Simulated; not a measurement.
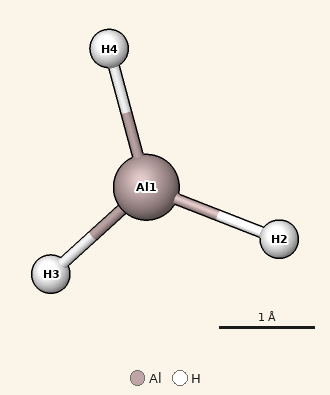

The input geometry (ball-and-stick view, seen at a tilt; atoms are numbered from 1 in the order of the input). Sticks mark near contacts. Bond lengths as drawn: Al–H 1.55 Å.

**Run report: AlH$_{3}$, geometry relaxation (part 1 of 2)**

AlH$_{3}$, SMILES [H][Al]([H])[H], computed with CASSCF/6-311G*, RHF.

The run did not end well. The geometry comes from this level: GFN2-xTB.

### Input
```yaml
basis:
  gaussian:
    orbitals: 6-311G_st_-spherical.json
crystal:
  periodic: [false, false, false]
  atoms:
    - {symbol: Al, position_ang: [-0.000010, -0.000020, 0.000020]}
    - {symbol: H, position_ang: [1.552650, -0.030520, 0.014610]}
    - {symbol: H, position_ang: [-0.749810, 1.359840, -0.019120]}
    - {symbol: H, position_ang: [-0.802830, -1.329300, 0.004480]}
hamiltonian:
  pseudopotentials: {relativity: none}
correlation:
  active_space: {window: {electrons: 4, orbitals: 4}, shells: [{species: Al, l: p, shell: 3}], states: [{multiplicity: 1, weights: [1, 1, 4]}], root: 2}
  electrons: all
relax:
  max_displacement: 0.3
output: {orbitals: {seedname: orbitals}}
```

Hardware: 1 thread of Arm Neoverse V2, 112 GiB of memory available, shared host.

Launched with:
```bash
dft run run.yaml --threads 1 --pin off --max-ram 3480MiB --events-out events.jsonl --progress --plain --runs-dir runs
```

### What the program printed
```
The last accepted step is kept in runs//last_step.txt (removed where the run ends without a failure and the disk answers)
Functional definition: HF
  name "HF"
  exchange = exact_x
  correlation = 0
544 factors; integrals over basis functions are off by at most 5.3e-8 eV
mean field evaluation 1: about -6629.1988 eV, gradient 8.5e0 eV
mean field evaluation 2: about -6629.1989 eV, gradient 8.5e0 eV
mean field evaluation 4: about -6629.6010 eV, gradient 3.6e-1 eV
mean field evaluation 8: about -6629.6012 eV, gradient 6.9e-7 eV
mean field -6629.60124703 eV, -243.6333521232 hartree, gradient 9.8e-7 eV, S^2 0.000000; 0 other end points of the search recorded, 0 dependent functions left out
reference -6629.60124703 eV, -243.6333521232 hartree; 8, 8 occupied and 27, 27 virtual orbitals, 544 factors
state -6629.83024012 eV, -243.6417674639 hartree
state -6623.83173477 eV, -243.4213264582 hartree
state -6623.61191335 eV, -243.4132481703 hartree
an earlier search ended where averaged states of different weights were degenerate, so these states were given the mean of their weights and the orbitals were optimised with it; in the result, neighbours among these states lie up to 2.2e-1 eV apart
the calculation of the forces begins
WARN: the results are in doubt because the active space keeps only 0.27 of an open shell, of an orbital that "shells" chose or of one that was active at an earlier place
relax step   1: F+E_penalty+E_count = -6623.61191335 eV  Δ(F+E_penalty+E_count) = +0.000e0 eV  max|allowed force component| = 2.516e0 eV/Å  Δτ_max = 0.0000 Å  (24 SCF iters, accepted)
these checks for a lower state are left out or cut short: starts, cluster_reference, orbital_swaps, neighbouring_geometries, increment
545 factors; integrals over basis functions are off by at most 2.6e-7 eV
mean field -6628.86938883 eV, -243.6064568304 hartree, gradient 2.3e-6 eV, S^2 0.000000; 0 other end points of the search recorded, 0 dependent functions left out
[... from here on the field's lines of each further geometry are left out, up to the last ...]
WARN: the results are in doubt because the active space keeps only 0.36 of an open shell, of an orbital that "shells" chose or of one that was active at an earlier place
relax step   2: F+E_penalty+E_count = -6622.85440807 eV  Δ(F+E_penalty+E_count) = +7.575e-1 eV  max|allowed force component| = 4.302e0 eV/Å  Δτ_max = 0.2844 Å  (23 SCF iters, rejected (line search))
WARN: the results are in doubt because the active space keeps only 0.01 of an open shell, of an orbital that "shells" chose or of one that was active at an earlier place
relax step   3: F+E_penalty+E_count = -6623.68289660 eV  Δ(F+E_penalty+E_count) = -7.098e-2 eV  max|allowed force component| = 4.353e0 eV/Å  Δτ_max = 0.1340 Å  (22 SCF iters, accepted)
WARN: the results are in doubt because the active space keeps only 0.00 of an open shell, of an orbital that "shells" chose or of one that was active at an earlier place
relax step   4: F+E_penalty+E_count = -6623.85049268 eV  Δ(F+E_penalty+E_count) = -1.676e-1 eV  max|allowed force component| = 5.349e0 eV/Å  Δτ_max = 0.0546 Å  (21 SCF iters, accepted)
WARN: the results are in doubt because the active space keeps only 0.31 of an open shell, of an orbital that "shells" chose or of one that was active at an earlier place
relax step   5: F+E_penalty+E_count = -6623.08898794 eV  Δ(F+E_penalty+E_count) = +7.615e-1 eV  max|allowed force component| = 4.050e0 eV/Å  Δτ_max = 0.2200 Å  (22 SCF iters, rejected (line search))
WARN: the results are in doubt because the active space keeps only 0.33 of an open shell, of an orbital that "shells" chose or of one that was active at an earlier place
relax step   6: F+E_penalty+E_count = -6623.70251154 eV  Δ(F+E_penalty+E_count) = +1.480e-1 eV  max|allowed force component| = 3.926e0 eV/Å  Δτ_max = 0.1010 Å  (22 SCF iters, rejected (line search))
WARN: the results are in doubt because the active space keeps only 0.01 of an open shell, of an orbital that "shells" chose or of one that was active at an earlier place
relax step   7: F+E_penalty+E_count = -6623.66392161 eV  Δ(F+E_penalty+E_count) = +1.866e-1 eV  max|allowed force component| = 4.336e0 eV/Å  Δτ_max = 0.0494 Å  (21 SCF iters, rejected (line search))
WARN: the results are in doubt because the active space keeps only 0.01 of an open shell, of an orbital that "shells" chose or of one that was active at an earlier place
relax step   8: F+E_penalty+E_count = -6623.83908920 eV  Δ(F+E_penalty+E_count) = +1.140e-2 eV  max|allowed force component| = 3.936e0 eV/Å  Δτ_max = 0.0241 Å  (20 SCF iters, rejected (line search))
WARN: the results are in doubt because the active space keeps only 0.01 of an open shell, of an orbital that "shells" chose or of one that was active at an earlier place
relax step   9: F+E_penalty+E_count = -6623.90392511 eV  Δ(F+E_penalty+E_count) = -5.343e-2 eV  max|allowed force component| = 3.821e0 eV/Å  Δτ_max = 0.0120 Å  (20 SCF iters, accepted)
relax step  16: F+E_penalty+E_count = -6623.91359945 eV  Δ(F+E_penalty+E_count) = +8.871e-4 eV  max|allowed force component| = 4.902e0 eV/Å  Δτ_max = 0.0025 Å  (20 SCF iters, rejected (line search))
WARN: the results are in doubt because the active space keeps only 0.00 of an open shell, of an orbital that "shells" chose or of one that was active at an earlier place
relax step  17: F+E_penalty+E_count = -6623.91615164 eV  Δ(F+E_penalty+E_count) = -1.665e-3 eV  max|allowed force component| = 6.449e0 eV/Å  Δτ_max = 0.0012 Å  (20 SCF iters, accepted)
WARN: the results are in doubt because the active space keeps only 0.00 of an open shell, of an orbital that "shells" chose or of one that was active at an earlier place
relax step  18: F+E_penalty+E_count = -6623.91473317 eV  Δ(F+E_penalty+E_count) = +1.418e-3 eV  max|allowed force component| = 4.917e0 eV/Å  Δτ_max = 0.0013 Å  (20 SCF iters, rejected (line search))
WARN: the results are in doubt because the active space keeps only 0.00 of an open shell, of an orbital that "shells" chose or of one that was active at an earlier place
relax step  19: F+E_penalty+E_count = -6623.91700867 eV  Δ(F+E_penalty+E_count) = -8.570e-4 eV  max|allowed force component| = 4.298e0 eV/Å  Δτ_max = 0.0006 Å  (20 SCF iters, accepted)
WARN: the results are in doubt because the active space keeps only 0.00 of an open shell, of an orbital that "shells" chose or of one that was active at an earlier place
relax step  20: F+E_penalty+E_count = -6623.91768257 eV  Δ(F+E_penalty+E_count) = -6.739e-4 eV  max|allowed force component| = 5.099e0 eV/Å  Δτ_max = 0.0003 Å  (20 SCF iters, accepted)
WARN: the results are in doubt because the active space keeps only 0.00 of an open shell, of an orbital that "shells" chose or of one that was active at an earlier place
relax step  21: F+E_penalty+E_count = -6623.91690110 eV  Δ(F+E_penalty+E_count) = +7.815e-4 eV  max|allowed force component| = 5.516e0 eV/Å  Δτ_max = 0.0005 Å  (20 SCF iters, rejected (line search))
WARN: the results are in doubt because the active space keeps only 0.00 of an open shell, of an orbital that "shells" chose or of one that was active at an earlier place
relax step  22: F+E_penalty+E_count = -6623.91768672 eV  Δ(F+E_penalty+E_count) = -4.148e-6 eV  max|allowed force component| = 2.587e0 eV/Å  Δτ_max = 0.0003 Å  (20 SCF iters, accepted)
WARN: the results are in doubt because the active space keeps only 0.00 of an open shell, of an orbital that "shells" chose or of one that was active at an earlier place
relax step  23: F+E_penalty+E_count = -6623.91800447 eV  Δ(F+E_penalty+E_count) = -3.178e-4 eV  max|allowed force component| = 4.395e0 eV/Å  Δτ_max = 0.0001 Å  (20 SCF iters, accepted)
reference -6629.36604391 eV, -243.6247085681 hartree; 8, 8 occupied and 27, 27 virtual orbitals, 544 factors
state -6629.73608204 eV, -243.6383072183 hartree
state -6623.91923577 eV, -243.4245420610 hartree
state -6623.91681488 eV, -243.4244530947 hartree
an earlier search ended where averaged states of different weights were degenerate, so these states were given the mean of their weights and the orbitals were optimised with it; in the result, neighbours among these states lie up to 2.4e-3 eV apart
the calculation of the forces begins
WARN: the results are in doubt because the active space keeps only 0.00 of an open shell, of an orbital that "shells" chose or of one that was active at an earlier place
relax step  24: F+E_penalty+E_count = -6623.91681488 eV  Δ(F+E_penalty+E_count) = +1.190e-3 eV  max|allowed force component| = 4.856e0 eV/Å  Δτ_max = 0.0004 Å  (20 SCF iters, rejected (line search))
```

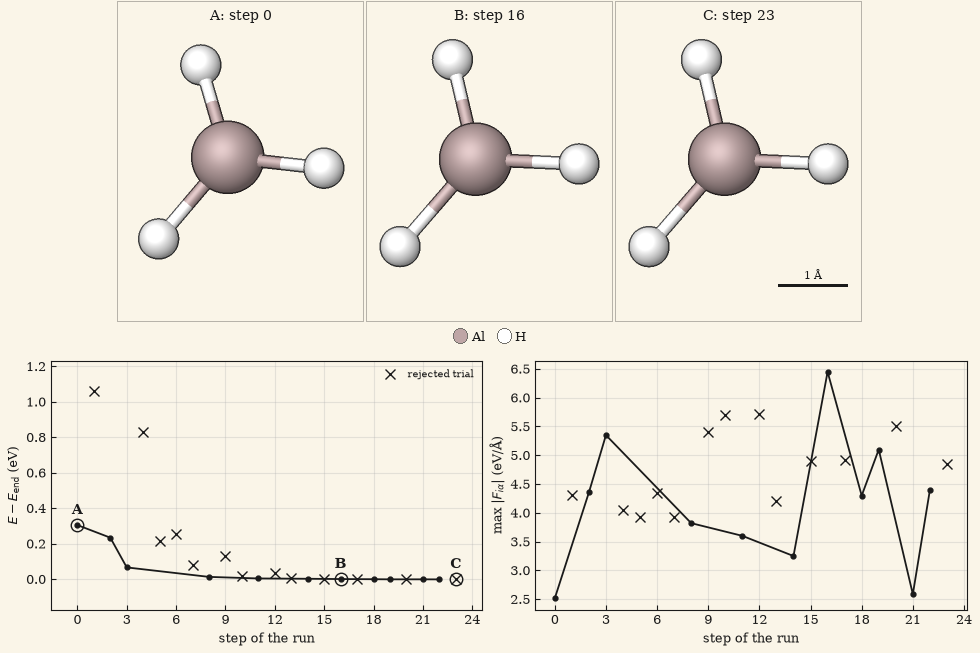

Frames of the relaxation (ball-and-stick view, seen at a tilt) above the curves, on which the letters mark them (the first geometry is step 0 here and step 1 in the log).

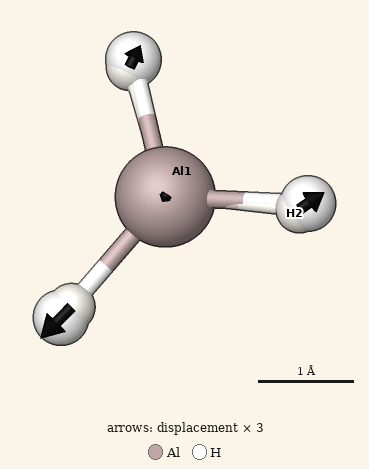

Start (faint) and end (solid) with the displacements as black arrows, magnified 3 times (ball-and-stick view, seen at a tilt). The two geometries are laid on each other by the best rigid fit. The relaxation stopped without meeting its thresholds, so the last structure isn't shown to be converged. The atom that moves furthest after the best rigid fit is H3 (0.16 Å). Largest moves by element: H 0.16 Å, Al 0.03 Å. Among the contacts that change: Al1–H3 1.553 → 1.679 Å, Al1–H2 1.553 → 1.648 Å, Al1–H4 1.553 → 1.638 Å. Among the angles that change: H2–Al1–H4 120.0° → 113.4°, H2–Al1–H3 120.0° → 124.3°, H3–Al1–H4 120.0° → 122.3°. After 23 geometry steps the energy has fallen by 0.305 eV. Largest force component: 2.5 eV/Å at the start, 4.9 eV/Å at the end. The line search rejected the trial steps at points 1, 4, 5, 6, 7, 9, 10, 12 and more (counted from 0) and went back. (Atoms are counted from 1 in the order of the input.)

Time and hardware: the run behind this (4 atoms in its input) lasted 71 s of wall time on one thread of Arm Neoverse V2. The machine was shared, and the program was a development build.
